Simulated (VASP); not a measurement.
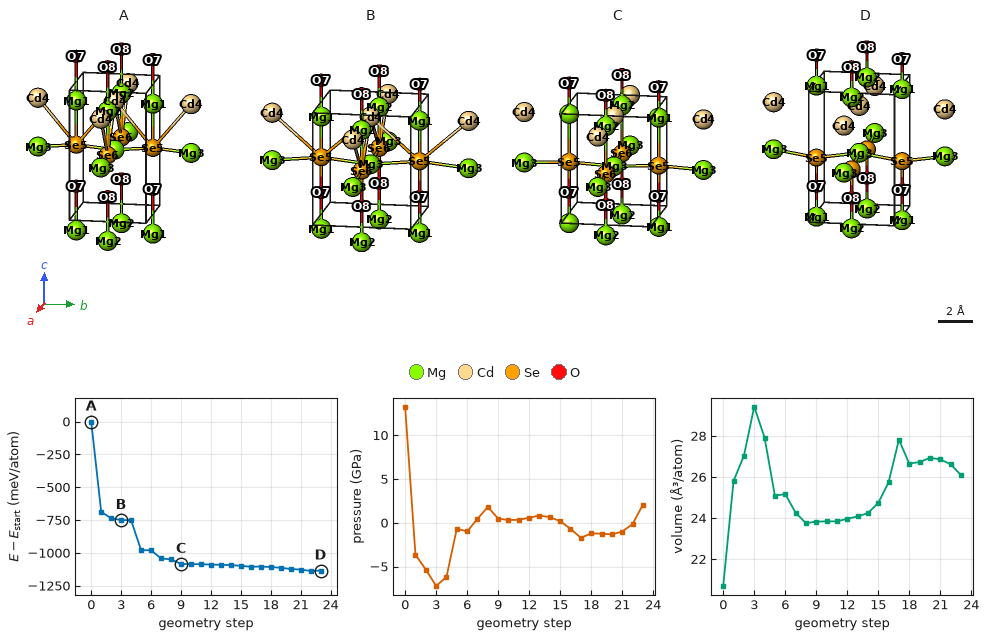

Frames of a relaxation of crystalline Mg3CdSe2O2 (a generated structure, set up in P4mm), marked on the history of the run. The picture is a ball-and-stick view of the cell of the calculation, seen slightly off an axis.

The run lets cell and atoms move.

All numbers below come from Kohn-Sham DFT of a periodic cell, PBE, VASP PAW PBE potentials, recommended in VASP.

The input:
```
PREC = Normal
ENCUT = 520
EDIFF = 1E-4
ISMEAR = 0
SIGMA = 0.15
LREAL = False
LASPH = True
NELM = 60
ALGO = Fast
ISIF = 3
LWAVE = False
LCHARG = False
GGA = PE
IBRION = 2
NSW = 24
EDIFFG = -0.08
KPAR = 2
```

Command:
```bash
cat potpaw_PBE.64/Mg/POTCAR potpaw_PBE.64/Cd/POTCAR potpaw_PBE.64/Se/POTCAR potpaw_PBE.64/O/POTCAR > POTCAR
mpirun -np 2 vasp_std > vasp.out
```

Describe the path.

The relaxation stopped without meeting its thresholds, so the last structure isn't shown to be converged. After 23 geometry steps the energy has fallen by 1135 meV per atom. Largest force component: 2.4 eV/Å at the start, 1.1 eV/Å at the end. Pressure: 13.26 GPa at the start and 2.06 GPa at the end. The largest moves relative to the cell, 0.91 Å, are those of Mg1 and Mg2. Mg2 goes along +c. Largest moves by element: Mg 0.91 Å, Se 0.75 Å, Cd 0.28 Å, O 0.05 Å. Cell: a = b 4.586 → 5.127 Å (+11.8 %), c 7.873 → 7.943 Å (+0.9 %). Volume +26.1 %. Near-neighbour distances that change, for instance: Mg1–Se5 2.675 → 4.363 Å, Mg1–O7 2.680 → 1.848 Å, Se5–O7 2.518 → 1.732 Å, Cd4–Se5 3.580 → 4.139 Å. New bonds form: Se5–O7 (2.52 → 1.73 Å), Se6–O8 (2.52 → 1.73 Å). Bonds break: Mg1–Se5 (2.68 → 4.36 Å), Mg2–Se6 (2.68 → 4.36 Å). Bond angles that change, for instance: Se5–Mg3–Se5 169.7° → 162.3°, Mg3–Se6–Mg3 169.7° → 162.3°. The space group stays P4mm (No. 99). The volume changes by over a tenth within one run on a fixed set of plane waves, so the end point should be relaxed again from the new cell. From step 0 to 3: Mg3 moves most (0.18 Å), volume +42.2 %, energy −750 meV per atom. From step 3 to 9: Mg and Se atoms move most (0.26 Å), volume −19.0 %, energy −334 meV per atom. From step 9 to 23: Cd4 moves most (0.62 Å), volume +9.5 %, energy −50.5 meV per atom.

```tsv
step	E − E(0), meV/atom	largest force component, eV/Å	pressure, GPa	volume, Å³/atom
0	0.00	2.3588	13.26	20.696
1	-687.78	2.0886	-3.64	25.805
2	-735.35	2.2662	-5.34	27.030
3	-749.90	2.5211	-7.20	29.425
4	-750.95	2.3838	-6.18	27.924
5	-979.30	1.1347	-0.67	25.089
6	-979.78	1.2566	-0.98	25.167
7	-1041.72	0.7369	0.46	24.266
8	-1049.51	1.5202	1.82	23.751
9	-1084.02	0.4386	0.48	23.826
10	-1085.56	0.4557	0.33	23.839
11	-1085.60	0.4508	0.35	23.838
12	-1089.09	0.4529	0.58	23.964
13	-1090.30	0.4806	0.84	24.079
14	-1092.57	0.4828	0.65	24.242
15	-1098.31	0.5070	0.19	24.736
16	-1105.33	0.5027	-0.68	25.741
17	-1103.78	0.3920	-1.71	27.819
18	-1107.24	0.4587	-1.21	26.651
19	-1113.17	0.4306	-1.24	26.729
20	-1122.21	1.1732	-1.33	26.934
21	-1127.04	1.0287	-1.00	26.859
22	-1137.22	0.5490	-0.14	26.621
23	-1134.54	1.0908	2.06	26.099
```

Limits of the set-up: layers or molecules are held without a dispersion correction, so their spacing is unreliable.

Run time: the PBE cell relaxation behind this (8 atoms in its input) lasted 2.1 min of wall time on 2 MPI ranks of Intel Xeon Platinum 8488C (Sapphire Rapids). The host was shared, so the time is rough.
